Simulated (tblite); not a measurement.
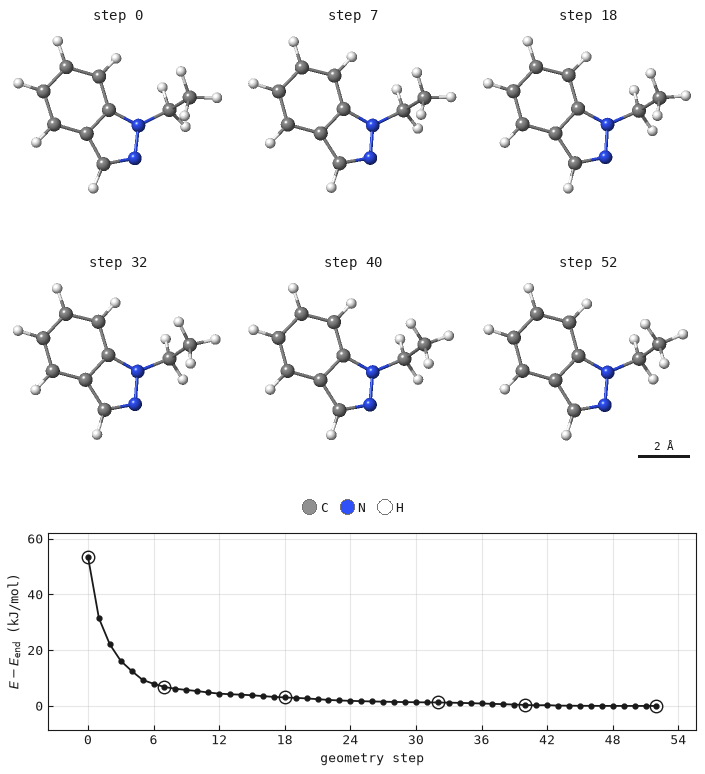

Frames of a relaxation of C₉H₁₀N₂, marked on the history of the run. The picture is a ball-and-stick view, seen at a tilt.

Method: GFN2-xTB geometry optimisation, gas phase in tblite 0.8.0. 

Question: What happens along the run?

Answer: The energy falls by 53.6 kJ/mol in 52 geometry steps. The largest move after the best rigid fit is that of an H atom, 0.46 Å. Largest moves by element: H 0.46 Å, C 0.09 Å, N 0.04 Å. Near-neighbour distances that change, for instance: C–H 1.129 → 1.087 Å, C–N 1.347 → 1.309 Å, C–N 1.474 → 1.436 Å, C–C 1.381 → 1.417 Å. Bond angles that change, for instance: N–C–H 114.4° → 107.0°, N–C–H 126.2° → 120.5°, C–N–N 125.2° → 120.5°. Among other motions, torsion angles change about C–C by about 30°. From step 0 to 7: an H atom moves most (0.13 Å), energy −46.8 kJ/mol. From step 7 to 18: an H atom moves most (0.13 Å), energy −3.75 kJ/mol. From step 18 to 32: H atoms move most (0.13 Å), energy −1.81 kJ/mol. From step 32 to 40: an H atom moves most (0.16 Å), energy −0.90 kJ/mol. From step 40 to 52: an H atom moves most (0.07 Å), energy −0.35 kJ/mol.

Run time: the GFN2-xTB geometry optimisation behind this (21 atoms in its input) took 0.45 s of wall time on 2 threads of Intel Xeon Platinum 8488C, with a peak memory of 0.18 GiB. The host was shared, so the time is rough.
